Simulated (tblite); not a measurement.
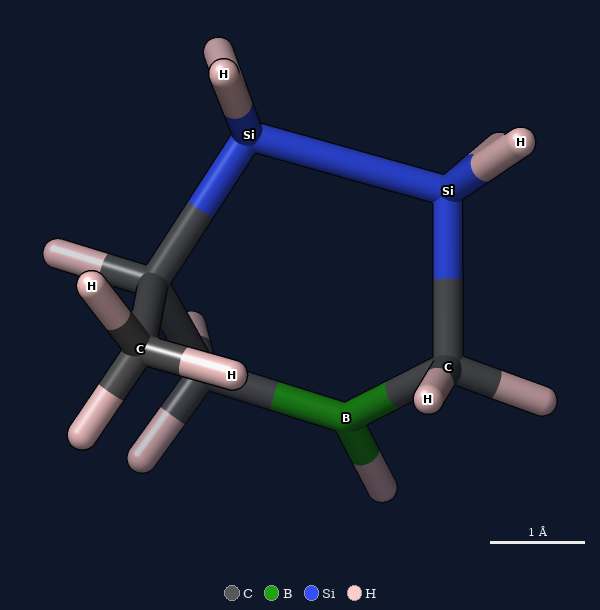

Fig. 1: The structure as given in the input (stick view, seen at a tilt).

## Geometry relaxation, with input and output: C4H13BSi2

- system: C4H13BSi2, SMILES C[C@@H]1CBC[SiH2][SiH2]1
- method: GFN2-xTB geometry optimisation, gas phase (tblite 0.8.0)

**The input**
```
{"job": {"xc": "GFN2-xTB", "basis": "xTB", "kind": "relax"}, "charge": 0, "multiplicity": 1}
C     -1.818500     0.157000     0.999700
C     -1.271700    -0.367500    -0.332500
C     -0.295500    -1.570400    -0.123400
B      1.132700    -1.272300     0.544200
C      1.732400     0.169500     0.858400
Si     1.576300     1.261300    -0.657100
Si    -0.510500     1.014900    -1.360500
H     -1.035600     0.640600     1.621600
H     -2.280100    -0.671100     1.583600
H     -2.621600     0.913500     0.804600
H     -2.137800    -0.746100    -0.910700
H     -0.111600    -2.029000    -1.117400
H     -0.820000    -2.339200     0.495500
H      1.858000    -2.205800     0.695100
H      1.200100     0.645100     1.705900
H      2.802800     0.078100     1.132600
H      2.505900     0.795500    -1.694300
H      1.854500     2.657900    -0.306000
H     -1.274400     2.259800    -1.175400
H     -0.490500     0.619000    -2.766600
```

The first line tells a small driver script what to run in tblite; the rest is the geometry in Å.

Run on 1 CPU thread, shared host.

Launched with:
```bash
OMP_NUM_THREADS=1 python <driver script> task.json out
```

**Log**
```
step      E/eV     max force
  0    -539.92649    1.222
  1    -540.02420    0.533
  2    -540.07689    0.386
  3    -540.10004    0.332
  4    -540.12868    0.384
  5    -540.14959    0.338
  6    -540.17109    0.329
  7    -540.18762    0.270
  8    -540.19904    0.205
  9    -540.20515    0.178
 10    -540.20930    0.158
 11    -540.21259    0.147
 12    -540.21483    0.097
 13    -540.21637    0.122
 14    -540.21775    0.122
 15    -540.21902    0.116
 16    -540.21991    0.082
 17    -540.22045    0.048
 18    -540.22090    0.058
 19    -540.22139    0.053
 20    -540.22179    0.047
 21    -540.22203    0.036
 22    -540.22203    0.036
 23    -540.22212    0.034
 24    -540.22245    0.030
 25    -540.22254    0.030
 26    -540.22276    0.023
 27    -540.22288    0.026
 28    -540.22308    0.030
 29    -540.22326    0.036
 30    -540.22347    0.042
 31    -540.22368    0.036
 32    -540.22391    0.043
 33    -540.22417    0.041
 34    -540.22443    0.044
 35    -540.22464    0.045
 36    -540.22482    0.035
 37    -540.22498    0.031
 38    -540.22512    0.029
 39    -540.22524    0.024
 40    -540.22533    0.020
 41    -540.22541    0.020
 42    -540.22550    0.027
 43    -540.22560    0.028
 44    -540.22570    0.026
 45    -540.22580    0.022
 46    -540.22589    0.020
 47    -540.22595    0.021
 48    -540.22601    0.022
 49    -540.22606    0.017
 50    -540.22610    0.017
 51    -540.22613    0.016
 52    -540.22618    0.020
 53    -540.22622    0.026
 54    -540.22627    0.023
 55    -540.22632    0.017
 56    -540.22635    0.014
 57    -540.22637    0.009
 58    -540.22639    0.009
 59    -540.22641    0.010
 60    -540.22642    0.013
 61    -540.22644    0.010
 62    -540.22646    0.011
 63    -540.22649    0.011
 64    -540.22651    0.010
 65    -540.22653    0.010
 66    -540.22654    0.009
 67    -540.22656    0.010
 68    -540.22659    0.012
 69    -540.22661    0.010
 70    -540.22663    0.011
 71    -540.22665    0.010
 72    -540.22668    0.011
 73    -540.22670    0.010
 74    -540.22672    0.010
 75    -540.22674    0.010
 76    -540.22676    0.011
 77    -540.22679    0.014
 78    -540.22683    0.016
 79    -540.22686    0.012
 80    -540.22689    0.011
 81    -540.22690    0.008
 82    -540.22692    0.009
 83    -540.22693    0.009
 84    -540.22694    0.009
 85    -540.22696    0.009
 86    -540.22697    0.007
 87    -540.22698    0.007
 88    -540.22699    0.008
 89    -540.22700    0.011
 90    -540.22702    0.013
 91    -540.22704    0.014
 92    -540.22706    0.010
 93    -540.22707    0.009
 94    -540.22709    0.011
 95    -540.22710    0.011
 96    -540.22712    0.008
 97    -540.22713    0.006
 98    -540.22713    0.006
 99    -540.22714    0.006
100    -540.22715    0.007
101    -540.22715    0.007
102    -540.22716    0.006
103    -540.22717    0.007
104    -540.22718    0.010
105    -540.22720    0.012
106    -540.22723    0.012
107    -540.22725    0.012
108    -540.22727    0.010
109    -540.22728    0.012
110    -540.22730    0.011
111    -540.22732    0.011
112    -540.22734    0.011
113    -540.22734    0.009
114    -540.22735    0.007
115    -540.22736    0.006
116    -540.22736    0.004
117    -540.22737    0.003
```

**Trajectory as extended XYZ (Å, eV, eV/Å), 5 of the 12 frames kept, from step=0 to step=117**
```
20
Properties=species:S:1:pos:R:3:forces:R:3 step=0 energy=-539.92649
C    -1.8185    0.1570    0.9997   -0.4790   0.2200   0.2640
C    -1.2717   -0.3675   -0.3325   -0.3420  -0.8070   0.2520
C    -0.2955   -1.5704   -0.1234   -0.1110   0.4340   0.3340
B     1.1327   -1.2723    0.5442    0.1360   0.0340  -0.1840
C     1.7324    0.1695    0.8584    0.1980  -0.9290   0.7690
Si    1.5763    1.2613   -0.6571    0.9860   0.5750  -0.1200
Si   -0.5105    1.0149   -1.3605   -0.7860   0.3690  -0.5030
H    -1.0356    0.6406    1.6216   -0.5370  -0.3930  -0.4310
H    -2.2801   -0.6711    1.5836    0.3540   0.5510  -0.2920
H    -2.6216    0.9135    0.8046    0.6850  -0.5860   0.2140
H    -2.1378   -0.7461   -0.9107    0.1550  -0.0410   0.3100
H    -0.1116   -2.0290   -1.1174   -0.0760   0.0860   0.5100
H    -0.8200   -2.3392    0.4955    0.2900   0.3600  -0.5030
H     1.8580   -2.2058    0.6951   -0.2900   0.1890  -0.0400
H     1.2001    0.6451    1.7059    0.3580  -0.1890  -0.4520
H     2.8028    0.0781    1.1326   -0.5880   0.1310   0.1370
H     2.5059    0.7955   -1.6943    0.2200   0.0980   0.0830
H     1.8545    2.6579   -0.3060    0.2760   0.0350   0.0330
H    -1.2744    2.2598   -1.1754   -0.1840  -0.1320  -0.1650
H    -0.4905    0.6190   -2.7666   -0.2680  -0.0050  -0.2150
20
Properties=species:S:1:pos:R:3:forces:R:3 step=31 energy=-540.22368
C    -1.8284    0.1560    1.0094    0.0140  -0.0090   0.0010
C    -1.2890   -0.3711   -0.3182   -0.0020   0.0090  -0.0030
C    -0.2892   -1.5195   -0.1008   -0.0070  -0.0030   0.0080
B     1.1469   -1.2691    0.5126   -0.0020  -0.0070  -0.0080
C     1.7392    0.1319    0.8535   -0.0150  -0.0070   0.0040
Si    1.6405    1.2884   -0.6750    0.0040  -0.0040  -0.0080
Si   -0.5386    1.0242   -1.4000    0.0190   0.0270  -0.0140
H    -1.0431    0.6104    1.6080   -0.0070   0.0050   0.0010
H    -2.2633   -0.6568    1.5924   -0.0100   0.0200   0.0060
H    -2.6013    0.9041    0.8376    0.0200  -0.0230   0.0180
H    -2.1492   -0.7938   -0.8536   -0.0040   0.0060  -0.0120
H    -0.1058   -1.9939   -1.0747   -0.0140   0.0030   0.0050
H    -0.7923   -2.2997    0.4841    0.0120  -0.0250   0.0050
H     1.8189   -2.2285    0.6378    0.0050   0.0070  -0.0140
H     1.1467    0.6342    1.6187    0.0050  -0.0010   0.0160
H     2.7590    0.0807    1.2350   -0.0150   0.0220   0.0090
H     2.6610    0.8635   -1.6479    0.0010   0.0160   0.0100
H     2.0361    2.6404   -0.2398    0.0000  -0.0280  -0.0120
H    -1.4057    2.2072   -1.2743   -0.0020  -0.0060  -0.0110
H    -0.6477    0.6022   -2.8076   -0.0020  -0.0030   0.0000
20
Properties=species:S:1:pos:R:3:forces:R:3 step=63 energy=-540.22649
C    -1.8155    0.1627    1.0199   -0.0020   0.0000  -0.0010
C    -1.2905   -0.3679   -0.3122    0.0060  -0.0010   0.0000
C    -0.2937   -1.5217   -0.1059    0.0070  -0.0010   0.0080
B     1.1537   -1.2644    0.4805    0.0060   0.0030  -0.0030
C     1.7150    0.1340    0.8731    0.0000  -0.0060   0.0000
Si    1.6398    1.2817   -0.6656   -0.0060  -0.0020   0.0040
Si   -0.5333    1.0152   -1.4078   -0.0050   0.0010  -0.0070
H    -1.0248    0.6108    1.6152   -0.0020   0.0030  -0.0020
H    -2.2558   -0.6444    1.6063   -0.0020  -0.0020   0.0000
H    -2.5829    0.9168    0.8549   -0.0010   0.0040   0.0000
H    -2.1584   -0.7834   -0.8416    0.0020   0.0010   0.0010
H    -0.1396   -2.0067   -1.0791   -0.0060  -0.0010   0.0080
H    -0.7825   -2.2944    0.5017    0.0010  -0.0050  -0.0020
H     1.8596   -2.2061    0.5314   -0.0070   0.0040  -0.0020
H     1.1011    0.6298    1.6250    0.0030  -0.0020  -0.0060
H     2.7272    0.0985    1.2750   -0.0040  -0.0050   0.0000
H     2.6753    0.8529   -1.6198    0.0010   0.0070  -0.0030
H     2.0348    2.6325   -0.2329    0.0040   0.0050   0.0030
H    -1.4045    2.1980   -1.3126    0.0030  -0.0050  -0.0020
H    -0.6300    0.5667   -2.8085    0.0000   0.0030   0.0040
20
Properties=species:S:1:pos:R:3:forces:R:3 step=85 energy=-540.22696
C    -1.8183    0.1724    1.0167    0.0020  -0.0030  -0.0030
C    -1.2896   -0.3692   -0.3097    0.0010   0.0000   0.0000
C    -0.2966   -1.5258   -0.0971   -0.0060   0.0020  -0.0030
B     1.1615   -1.2684    0.4617   -0.0070  -0.0040  -0.0010
C     1.7198    0.1253    0.8702   -0.0020   0.0010  -0.0020
Si    1.6376    1.2901   -0.6554    0.0000   0.0020   0.0000
Si   -0.5297    1.0090   -1.4102   -0.0010  -0.0080   0.0040
H    -1.0296    0.6247    1.6118   -0.0010   0.0000  -0.0040
H    -2.2628   -0.6292    1.6077    0.0010   0.0010   0.0000
H    -2.5838    0.9264    0.8417    0.0040  -0.0010   0.0050
H    -2.1577   -0.7855   -0.8385    0.0040   0.0030   0.0030
H    -0.1662   -2.0314   -1.0628    0.0010   0.0000   0.0020
H    -0.7796   -2.2832    0.5345    0.0020   0.0030   0.0000
H     1.8734   -2.2060    0.4826    0.0030  -0.0060   0.0020
H     1.1045    0.6112    1.6270    0.0020   0.0020   0.0040
H     2.7328    0.0890    1.2695   -0.0010  -0.0030   0.0000
H     2.6788    0.8867   -1.6146    0.0010   0.0020   0.0010
H     2.0230    2.6369   -0.2007   -0.0050   0.0040  -0.0020
H    -1.4082    2.1869   -1.3294    0.0020   0.0030  -0.0020
H    -0.6144    0.5507   -2.8080    0.0010   0.0000  -0.0040
20
Properties=species:S:1:pos:R:3:forces:R:3 step=117 energy=-540.22737
C    -1.8049    0.1865    1.0168    0.0000   0.0010   0.0000
C    -1.2916   -0.3691   -0.3097    0.0000   0.0010   0.0010
C    -0.3044   -1.5302   -0.0966    0.0000   0.0000  -0.0010
B     1.1592   -1.2777    0.4495   -0.0010  -0.0010   0.0030
C     1.7231    0.1125    0.8647    0.0000  -0.0010   0.0000
Si    1.6249    1.3034   -0.6399    0.0000   0.0010   0.0010
Si   -0.5283    0.9957   -1.4231    0.0010   0.0010   0.0020
H    -1.0077    0.6378    1.6011    0.0010   0.0000  -0.0010
H    -2.2503   -0.6067    1.6183    0.0010  -0.0010  -0.0020
H    -2.5657    0.9455    0.8433   -0.0030  -0.0010   0.0000
H    -2.1664   -0.7829   -0.8288   -0.0010   0.0010   0.0020
H    -0.1863   -2.0453   -1.0587   -0.0010  -0.0020  -0.0010
H    -0.7859   -2.2785    0.5468    0.0010   0.0000  -0.0010
H     1.8689   -2.2176    0.4628   -0.0010   0.0000  -0.0010
H     1.1186    0.5859    1.6381    0.0010  -0.0010   0.0000
H     2.7410    0.0692    1.2510    0.0000   0.0020   0.0000
H     2.6861    0.9439   -1.5943    0.0000   0.0000   0.0000
H     1.9694    2.6516   -0.1569    0.0020   0.0020  -0.0010
H    -1.4130    2.1708   -1.3721   -0.0010  -0.0020  -0.0010
H    -0.5919    0.5159   -2.8151    0.0010  -0.0010   0.0020
```

**Results in brief**

```json
{"quantity": "outcome", "value": "converged"}
{"quantity": "total energy", "value": "−540.2274 eV"}
{"quantity": "wall time", "value": "0.71 s"}
{"quantity": "peak memory", "value": "0.2 GiB"}
```

Hardware: one thread of Arm Neoverse V2. The machine was shared with other jobs.
